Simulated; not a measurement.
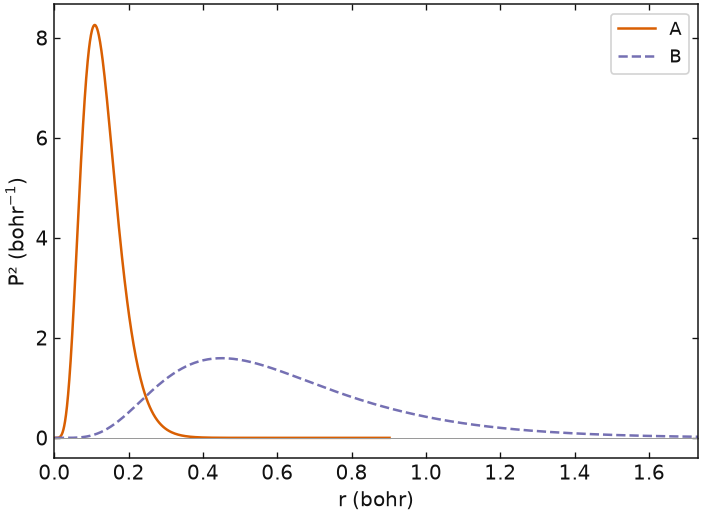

Two nuclei with the same 29 electrons, [Ar] 3d10 4s1 (high spin), were computed: Pu⁶⁵⁺; Se⁵⁺. All numbers are computed, not measured: scalar-relativistic Kohn-Sham, BLYP, spin-polarised, spherical densities, point nucleus (the in-house radial solver).

The plot shows P² of the 3d down orbital in both runs (large components where relativistic).

> Which curve belongs to which run?

A is Pu⁶⁵⁺ (⟨r⟩ = 0.130 bohr, eigenvalue −7726 eV); B is Se⁵⁺ (⟨r⟩ = 0.618 bohr, eigenvalue −121.4 eV). The larger nuclear charge pulls the orbital in.

Two timed runs behind this needed 0.27 s of wall time each, on one thread (processor not recorded).
